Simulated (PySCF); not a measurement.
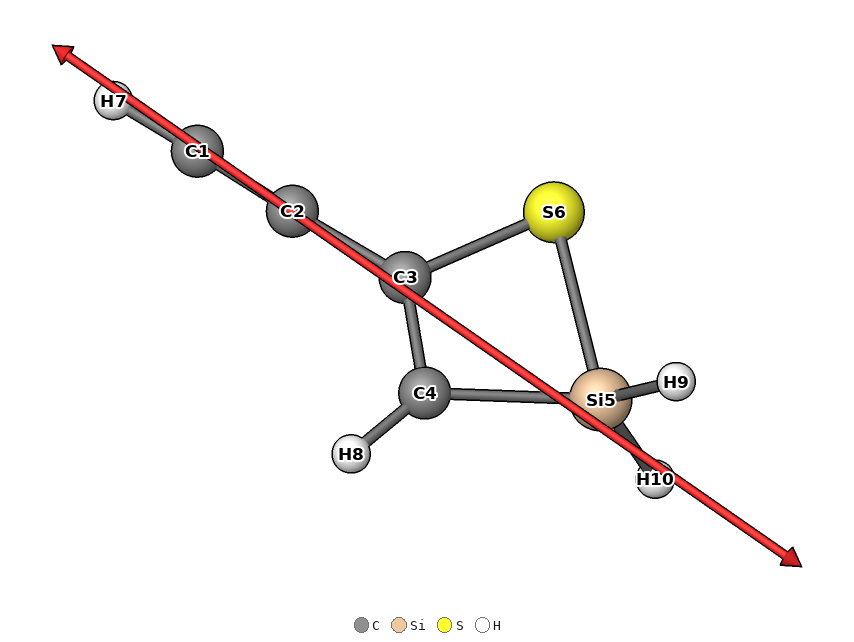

The double arrow shows the direction of the transition dipole to excited singlet state 5 (its length means nothing). Computed geometry: GFN2-xTB optimisation. No frequency run is at hand to confirm it as a minimum. Method: TDDFT PBE0/def2-SVPD, vertical, gas phase, core orbitals frozen in the response (PySCF 2.14.0).

Question: How is the transition polarised?

Answer: Nearly parallel to the C1–C2 bond.

Question: Give its energy, strength and character.

Answer: 5.48 eV (226 nm), oscillator strength 0.14, mainly HOMO−1 → LUMO (weight 0.78); transition dipole 2.59 D.

The geometry is semi-empirical. Around Si such bond lengths and angles can be off by a tenth of an ångström or more and by several degrees, and values that hang on the shape move with them.

Cost: the TDDFT PBE0/def2-SVPD run behind this (10 atoms in its input) took 16 s on one thread of Arm Neoverse V1, with a peak memory of 0.67 GiB. The host was shared with other jobs.
